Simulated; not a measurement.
# Where in k electrons pass: Ag(100) / one layer of Fe(100) / Ag(100)

Electrons pass Ag(100) / one layer of Fe(100) / Ag(100) along the stacking direction (LDA). Each point is one wave vector in the plane, which is kept on the way through; each spin is counted by itself, at 0.01 eV from the Fermi level. The mesh has 26 × 26 points. All parts share one lattice in the plane, so those that would have another are stretched or squeezed there. The atoms stand where they were built, without relaxation.

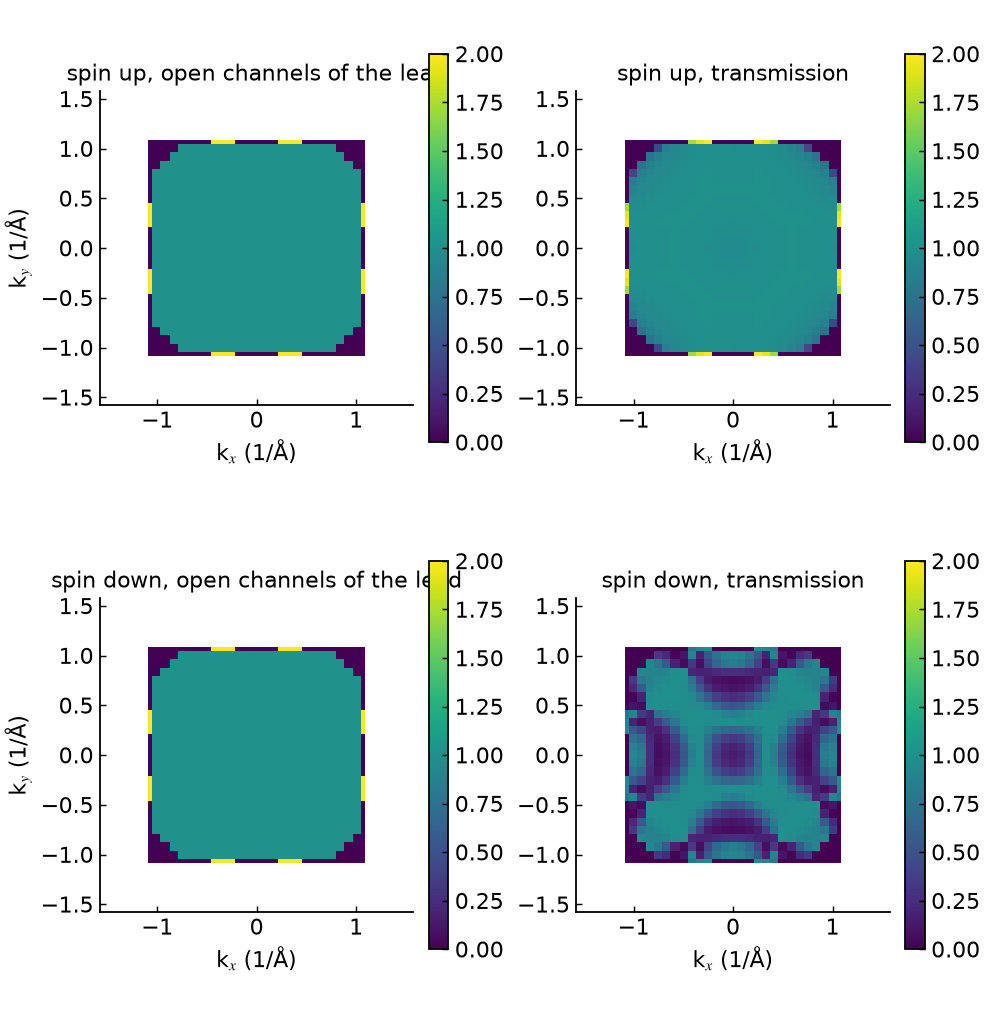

Averaged over the zone for spin up the lead offers 0.92 channels a cell and 0.90 passes, 97 %. Over 9 % of the zone the lead has no channel at this energy, so nothing can pass there. Averaged over the zone for spin down the lead offers 0.92 channels a cell and 0.55 passes, 60 %. Over 9 % of the zone the lead has no channel at this energy, so nothing can pass there.

Unless a measurement is named, the values are calculated.

Measured cost: 1.7 min on 4 threads of AMD EPYC 9B45 (Zen 5), shared host (SCF and transmission, LDA, spin-polarised, FeAg9, 10 atoms, k-mesh 13×13×2, cutoff 420 eV).
